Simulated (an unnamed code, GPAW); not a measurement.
# 1T-CaCl2 bilayer, AA: dipole along the normal against field, fitted and tested on a withheld row

System: 1T-CaCl2 bilayer, AA, 4 Cl and 2 Ca in the cell. Cell as run: a = 4.073, b = 4.073, c = 22.595 Å, angles 90.0, 90.0, 120.0°, 6 atoms.

Method: unnamed-code plane waves; layer without images along its normal, relaxation of atoms and in-plane cell, with D3(BJ) dispersion; induced dipole against applied field (GPAW 26.7.0 and the unnamed code). Settings shared by all rows: cutoff 400 eV. The levels nearest the Fermi level on the mesh lie 5.54 eV apart, so the slab is gapped there: the smearing puts the Fermi level inside the gap, and from either face the ionisation energy is the work function plus 2.6 eV. Both are Kohn-Sham levels on the mesh, and semilocal gaps are too small, so the affinity tends to come out too large and the ionisation energy too small. The layer's cell and atoms come from the relaxation; spin-orbit coupling and temperature are left out.

Computed values, one withheld:

| field (V/Å) | dipole along the normal (e·Å) |
| --- | --- |
| -0.2 | -0.1134 |
| -0.1 | -0.0567 |
| -0.05 | ? |
| 0 | -0.0009 |
| 0.05 | 0.0283 |
| 0.1 | 0.0567 |
| 0.2 | 0.1134 |
| 0.3 | 0.1701 |

Q: What dipole along the normal should the row at field = -0.05 V/Å hold? Fit a suitable law to the other rows.

**Law.** In a weak field the induced dipole is proportional to the field, so the points should lie on a straight line whose intercept is the permanent dipole. In symbols, p = c0 + c1 F, with dipole along the normal in e·Å.

**Fit.** Least squares on 7 rows: the means are 0.05 for F and 0.0282143 for the value; the sums about the means are Sxx = 0.175 and Sxy = 0.09927. So c1 = Sxy/Sxx = 0.567257 and c0 = 0.0282143 − c1 × 0.05 = -1.4857e-4.

| field (V/Å) | computed | fit | computed − fit |
| --- | --- | --- | --- |
| -0.2 | -0.1134 | -0.11360 | 0.00020 |
| -0.1 | -0.0567 | -0.05687 | 0.00017 |
| 0 | -0.0009 | -0.00015 | -0.00075 |
| 0.05 | 0.0283 | 0.02821 | 0.00009 |
| 0.1 | 0.0567 | 0.05658 | 0.00012 |
| 0.2 | 0.1134 | 0.11330 | 0.00010 |
| 0.3 | 0.1701 | 0.17003 | 0.00007 |

The slope, 0.567 e Å²/V, is the response of the cell; times 14.40 eV Å it is a polarisability volume α of 8.17 Å³. Over the cell's area of 14.37 Å², 4πα/A = 7.14 Å, which in a slab model is d (1 − 1/ε).

**Prediction.** At field = -0.05 V/Å the law predicts -0.02851 e·Å. The computed value is -0.0284 e·Å, 0.00011 above the prediction. The row lies between fitted rows, so this is an interpolation. The miss is smaller than the rms residual of the fit, 0.00031.

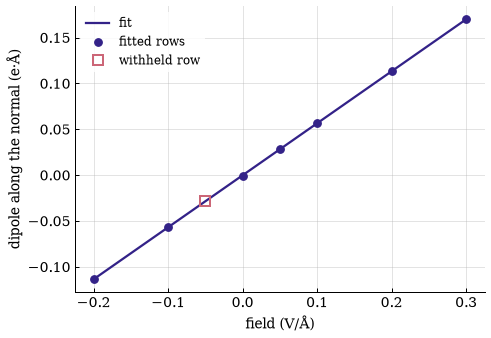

The rows, the fitted law and the withheld row.

Wall times in the study that this comes from, which may hold more runs than are used here (GPAW, whole script, PBE, CaCl2, 6 atoms, k-mesh 9×9, cutoff 400 eV): 8 runs, 31 to 80 s each, on 1 thread of Intel Xeon 6975P-C (Granite Rapids), shared host.

[Hosts, paths, dates, database ids (printed as entryN), source tags and the programs' standing remarks are cut or masked in the printed files.]
